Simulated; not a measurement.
## Single-point calculation of MoSe₂

MoSe₂ (slab, 3 atoms in the cell), computed with DFT PBE+D3(BJ), scalar-relativistic, plane waves, PAW, PAW set soft_1, no spin polarisation.

Figures and captions count atoms from 1; the log counts them from 0 in places.

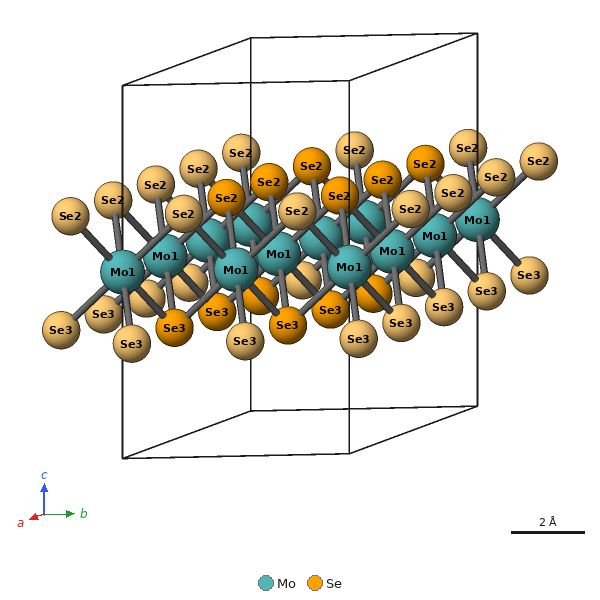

**Figure 1.** The structure (ball-and-stick view of the 3 × 2 repeat of the cell, with the vacuum cut short, seen slightly off an axis; neighbours outside the cell are drawn fainter; atoms are numbered from 1 in the order of the input). An atom can appear more than once, as a periodic image. Near neighbours in the periodic cell (some may lie outside the picture): Mo has 6 Se at 2.53 Å; Se has 3 Mo at 2.53 Å.

Key numbers

| quantity | value |
| --- | --- |
| outcome | converged |
| electrons treated | 46 |
| free energy | −15896.5946 eV |
| work function, top face | 4.54 eV |
| work function, bottom face | 4.54 eV |
| Fermi energy | −4.539 eV |
| gap on the k-point mesh | none (metallic) |
| work function (upper face) | 4.54 eV |
| largest force (length of the vector) | 0.358 eV/Å |
| hardware | 2 threads of Intel Xeon (Granite Rapids), 32 GiB of memory available, shared host |
| wall time | 7 s (CPU time 13 s) |
| peak memory | 0.66 GiB |

The input
```yaml
crystal:
  lattice:
    - [3.18, 0.0, 0.0]
    - [-1.59, 2.753960784, 0.0]
    - [0.0, 0.0, 32.0]
  atoms:
    - { symbol: Mo, position: [0.0, 0.0, 0.5] }
    - { symbol: Se, position: [0.3333333333, 0.6666666667, 0.55425] }
    - { symbol: Se, position: [0.6666666667, 0.3333333333, 0.44575] }
  periodic: [true, true, false]
basis:
  ecutwfc: 420
kpoints:
  mp_grid: { grid: [15, 15, 1] }
hamiltonian:
  xc: pbe
  pseudopotentials: { kind: paw, paw: { folder: soft_1 } }
  dispersion: d3bj
scf:
  occupations: { method: gaussian, width: 0.1 }
output:
  forces: true
  stress: true
  eigenvalues: true
  write_density: true
  write_potential: true
  elf: true
  volumetric_format: npy
```

Command:
```bash
dft run input.yaml --threads 2 --pin off --max-ram 6144MiB --backend cpu --events-out ev --progress --plain --runs-dir out
```

The program's output
```
Engine: dft, x86_64-unknown-linux-gnu
Pseudopotentials: kind: paw
Pseudopotential: Mo, paw, valence charge 14, recommended cutoff 420 eV (normal), [file]
Pseudopotential: Se, paw, valence charge 16, recommended cutoff 420 eV (normal), [file]
Functional definition: PBE
  parameter kappa = 0.804
  parameter beta = 0.06672455060314922
  exchange = pbe_x(kappa = kappa, mu = beta*pi^2/3)
  correlation = pbe_c(beta = beta)
Crystal: 3 atoms, lattice volume = 280.243 Å³
Basis set: ecut = 420 eV, 5519 PW (Γ), exchange–correlation on 48×48×432 points (8 copies of the dense FFT grid, shifted against one another)
Bands: 28, of which v1, the nominal top of the filled ones, is band 23 counted from 1 (22 counted from 0)
Symmetry: 12 space group operations
Space group: P-3m1 (ITA 164), of the structure as read, at distance tolerance 6.5e-5 Å
k-points: 27 of 225
Non-local potential: Mo, projectors of the file, l = 0: 3, l = 1: 2, l = 2: 2, l = 3: 1
Non-local potential: Se, projectors of the file, l = 0: 2, l = 1: 2, l = 2: 3, l = 3: 1
PAW form: soft (Blöchl's): semilocal exchange-correlation on the pseudo side does not see the compensation charge
PAW one-centre angular grid: Mo, 590 points (default); XC on 64 Gauss nodes
PAW one-centre angular grid: Se, 590 points (default); XC on 64 Gauss nodes
Initial density: superposition of atomic densities (neutral atoms: chi_scale 0, normalization atom)
Initial wavefunctions: pseudopotential atomic-orbital guess
Functional: x = pbe(κ = 0.804, μ = 0.2195149727645171), c = pbe(β = 0.06672455060314922)
SCF iter   1: F=—  HF=-15897.492738 eV  |F-HF|=—  |Δ(HF+E_count)|=         —  Δρ=3.05e-2  dr2=3.81e0  ethr=3.10e-3  ⟨swp⟩=14.3  Hψ=5324  notcnv=0
preconditioner: auto → LDOS  [insulator: Δε(μ)=0.116 eV  Ē_g=9.032 eV  σ=0.100 eV  W_gap=0.56  n_scr=20 (ndim 8)  ℏωp=9.4 eV  f_vac=0.767  D(μ)=1.15/eV (n_scr^D=8)  ε∞_Penn≈2.1  β→1.0]
SCF iter   2: F=—  HF=-15897.143641 eV  |F-HF|=—  |Δ(HF+E_count)|=   3.49e-1  Δρ=2.64e-2  dr2=2.83e0  ethr=3.10e-3  ⟨swp⟩=4.2  Hψ=2164  notcnv=0  defer=13
SCF iter   3: F=—  HF=-15896.604044 eV  |F-HF|=—  |Δ(HF+E_count)|=   5.40e-1  Δρ=4.18e-3  dr2=1.03e-1  ethr=3.10e-3  ⟨swp⟩=3.4  Hψ=1806  notcnv=0  defer=15
SCF iter   4: F=—  HF=-15896.596751 eV  |F-HF|=—  |Δ(HF+E_count)|=   7.29e-3  Δρ=1.14e-3  dr2=1.17e-2  ethr=2.24e-4  ⟨swp⟩=2.9  Hψ=1494  notcnv=0  defer=15
SCF iter   5: F=—  HF=-15896.594481 eV  |F-HF|=—  |Δ(HF+E_count)|=   2.27e-3  Δρ=3.84e-4  dr2=2.17e-4  ethr=2.53e-5  ⟨swp⟩=3.3  Hψ=1333  notcnv=0  defer=15
SCF iter   6: F=—  HF=-15896.594612 eV  |F-HF|=—  |Δ(HF+E_count)|=   1.31e-4  Δρ=8.49e-5  dr2=3.70e-5  ethr=4.72e-7  ⟨swp⟩=3.8  Hψ=1492  notcnv=0  defer=15
SCF iter   7: F=—  HF=-15896.594616 eV  |F-HF|=—  |Δ(HF+E_count)|=   4.94e-6  Δρ=2.52e-5  dr2=1.14e-6  ethr=8.04e-8  ⟨swp⟩=3.4  Hψ=1481  notcnv=0  defer=15
SCF iter   8: F=—  HF=-15896.594616 eV  |F-HF|=—  |Δ(HF+E_count)|=   3.47e-7  Δρ=5.47e-6  dr2=1.20e-7  ethr=2.17e-10  ⟨swp⟩=26.6  Hψ=9021  notcnv=0
SCF iter   9: F=-15896.594616 eV  HF=-15896.594616 eV  |F-HF|=8.66e-10  |Δ(HF+E_count)|=   1.95e-9  Δρ=1.37e-6  dr2=1.23e-8  ethr=2.17e-10  ⟨swp⟩=15.3  Hψ=6749  notcnv=0
SCF 1 converged in 9 iterations: F = -15896.594616 eV  dr2 = 1.23e-8
  greatest PAW one-centre occupation: 1.000 electrons in one spin orbital (limit 2), on the Se atom at site 2 (counted from 0), in its partial waves of l = 2
```

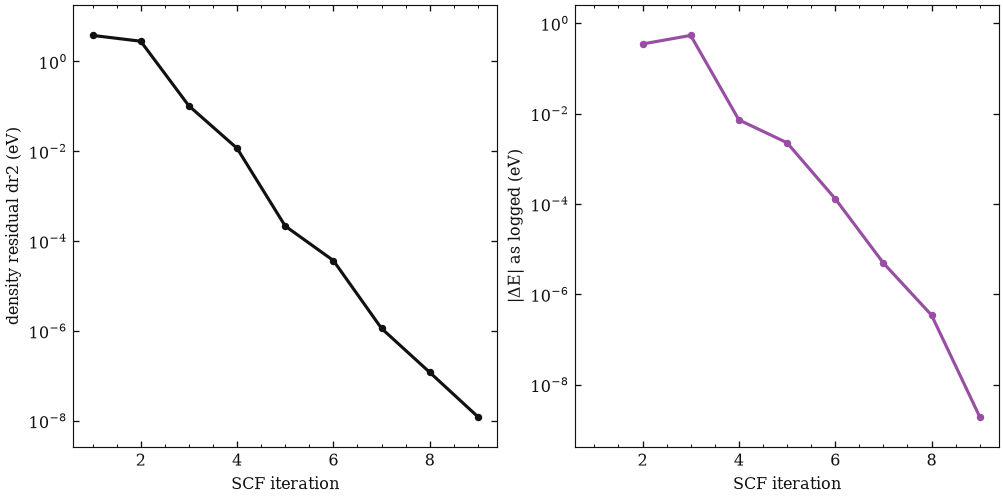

**Figure 2.** Convergence of the self-consistent field: density residual dr2 and size of the energy change against the SCF iteration. The residual falls at every step.

```
SCF converged after 9 iterations
Free energy (F): -15896.594616 eV
Harris-Foulkes:  -15896.594616 eV  (|F-HF|=8.66e-10)
Internal energy: -15896.590669 eV  (E = F + TS)
E sigma→0 (E₀):  -15896.592643 eV
Entropy (-TS):   -0.003947 eV (-1.316 meV/atom)
Fermi energy:    -4.538514 eV
--- Per-component energies (eV) ---
  E_band       = -1613.100704
  E_kinetic    = 646.569826
  E_local      = -142283.581258  (includes V_loc(G=0)·N_el)
  E_nonlocal   = -559.445116
  E_hartree    = 70760.806141
  E_xc         = -347.734825
  E_vxc        = -402.260099  (∫ρ·V_xc dr)
  E_paw        = -7472.120523  (= ΣΔE_a)
  E_vpaw       = -535.978168  (= ΣTr[D̂ρ^β])
  E_aug_tail   = -0.000684  (compensation charges beyond the density's cutoff)
  E_ewald      = 63360.013403
  E_disp       = -1.097632  (pairwise vdW)
  E_smearing   = -0.003947  (= −TS)
  E_closure    = -0.000000  (closes the sum)
  Σ components = -15896.594616   (vs F -15896.594616, Δ=0.00e0)
--- Forces (eV/Å), atoms counted from 1 ---
  atom   1  Mo     0.00000000     0.00000000     0.00000000
  atom   2  Se     0.00000000     0.00000000     0.35753309
  atom   3  Se    -0.00000000    -0.00000000    -0.35753309
  max |Σ_I F_I| component: 3.89e-28 eV/Å
--- 2D stress c σ (N/m, compression-positive) ---
        2.979667       0.000000       0.000000
        0.000000       2.979667       0.000000
        0.000000       0.000000       0.000000
  P = ½ c Tr σ = 2.9797 N/m
--- Band table (eV; the first three rows and the last of 27) ---
  k-point 0: bands = ["-66.0495", "-52.7670", "-52.7670", "-52.7668", "-52.7668", "-52.7173", "-52.7173", "-52.7172", "-52.7172", "-52.6987", "-52.6985", "-40.2093", "-39.9894", "-39.9894", "-19.8268", "-18.9688", "-10.9503", "-7.8000", "-7.4639", "-7.4639", "-6.0811", "-5.1862", "-5.1862", "-3.6030", "-3.6030", "-0.9517", "-0.9517", "-0.6326"]
  k-point 1: bands = ["-66.0479", "-52.7670", "-52.7668", "-52.7667", "-52.7665", "-52.7174", "-52.7173", "-52.7172", "-52.7172", "-52.6986", "-52.6984", "-40.2059", "-40.0057", "-39.9931", "-19.7540", "-18.9285", "-10.8532", "-8.1844", "-7.4209", "-7.1831", "-6.0907", "-5.4049", "-5.3442", "-3.7920", "-3.4959", "-1.3488 (-1.3488°)", "-1.0183", "-0.5165"]
  k-point 2: bands = ["-66.0434", "-52.7669", "-52.7668", "-52.7659", "-52.7657", "-52.7178", "-52.7175", "-52.7174", "-52.7172", "-52.6982", "-52.6980", "-40.1961", "-40.0512", "-40.0035", "-19.5410", "-18.8104", "-10.5739", "-8.7102", "-7.3251", "-7.0393", "-6.3809", "-5.7976", "-5.6483", "-4.0407", "-3.3337", "-2.0432", "-1.1458", "-0.2284"]
  k-point 26: bands = ["-66.0078", "-52.7638", "-52.7629", "-52.7629", "-52.7628", "-52.7195", "-52.7192", "-52.7192", "-52.7177", "-52.6950", "-52.6950", "-40.2434", "-40.2434", "-40.1189", "-17.3861", "-17.3861", "-10.0963", "-10.0922", "-10.0922", "-8.5542", "-8.2646", "-8.2646", "-4.2690", "-4.2690", "-3.3552", "-1.4201", "-1.4201", "1.4602"]
  ° read free of the cell's end (the report's vacuum.weakly_bound_levels)
```

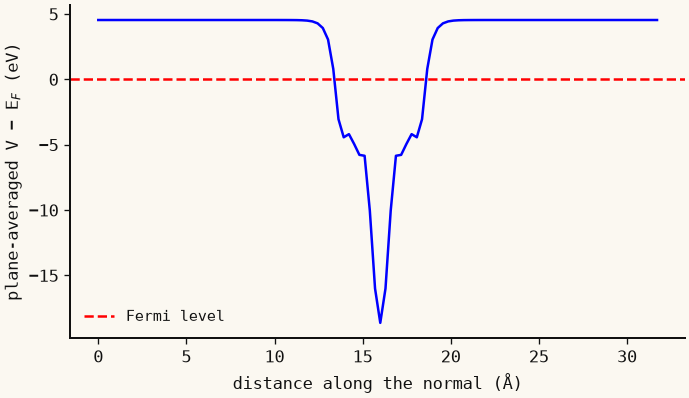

**Figure 3.** Plane average of the electrostatic potential energy of an electron across the cell, from the Fermi level. The vacuum level lies 4.54 eV above the Fermi level.

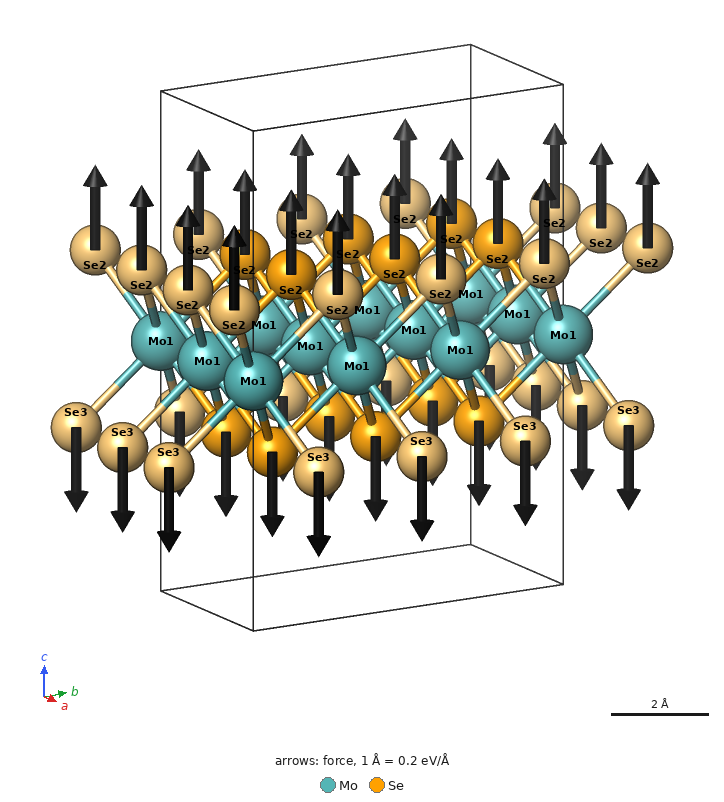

**Figure 4.** Forces on the atoms as black arrows (ball-and-stick view of the 2 × 3 repeat of the cell, with the vacuum cut short, seen slightly off an axis; neighbours outside the cell are drawn fainter; atoms are numbered from 1 in the order of the input). The largest act on Se2, Se3 (0.36 eV/Å). The geometry is not a stationary point of this energy.

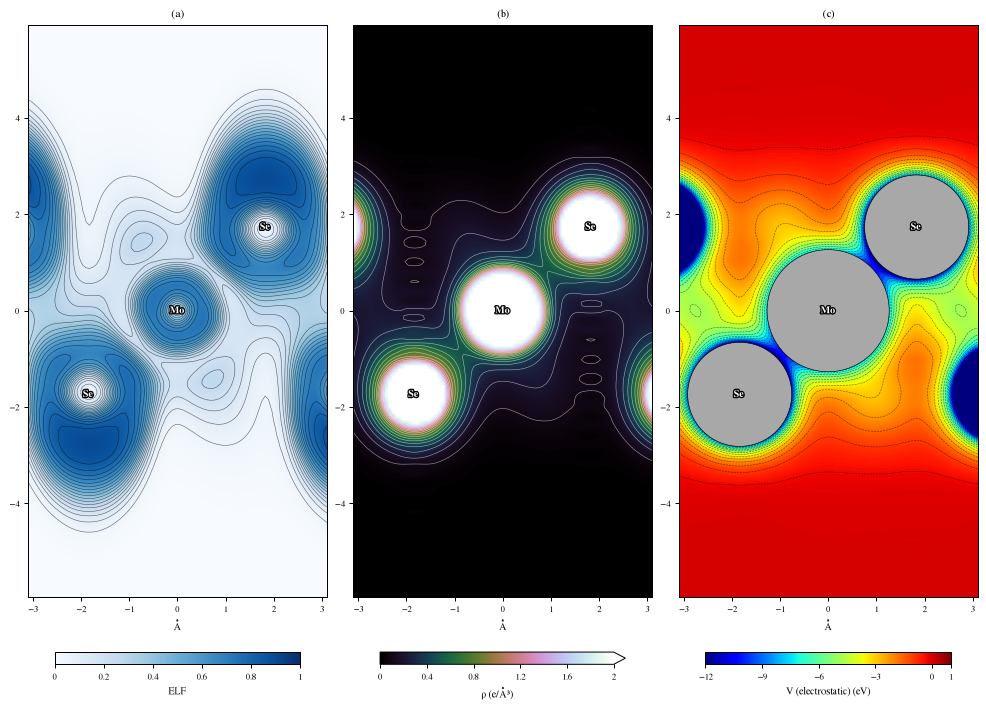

**Figure 5.** (a) ELF; (b) valence charge density (pseudo); (c) electrostatic potential (local pseudopotential plus Hartree) felt by an electron on the (110) plane of the calculation cell, a cut from vacuum to vacuum. Grey discs, where drawn, cover atomic cores. The section cuts through Mo and Se sites. Mo–Se (2.53 Å): the density is about 0.51 e/Å³ at the midpoint; the ELF is about 0.40 at the midpoint. The density dies away to nearly zero in the vacuum. The strong features right at Mo lie inside the PAW spheres (semicore, d or f shells) and say nothing about bonding. In a PAW calculation such maps are meaningful between the atoms, not at the nuclei.

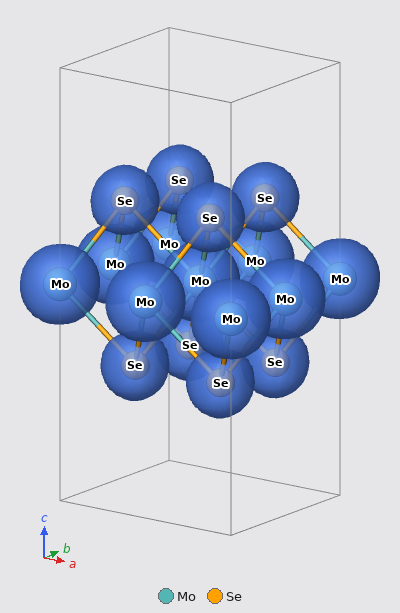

**Figure 6.** Isosurface of the valence electron density at 1 e/Å³ (blue), seen slightly off an axis. Sticks mark near contacts. At this value the density breaks into separate islands; it holds about 70 % of the electrons treated as valence (semicore included). It is pinched off along the Mo–Se (2.53 Å) contacts. On the grid the lowest density along these lines, outside the cores, is 0.5 e/Å³ (Mo–Se, 2.53 Å).
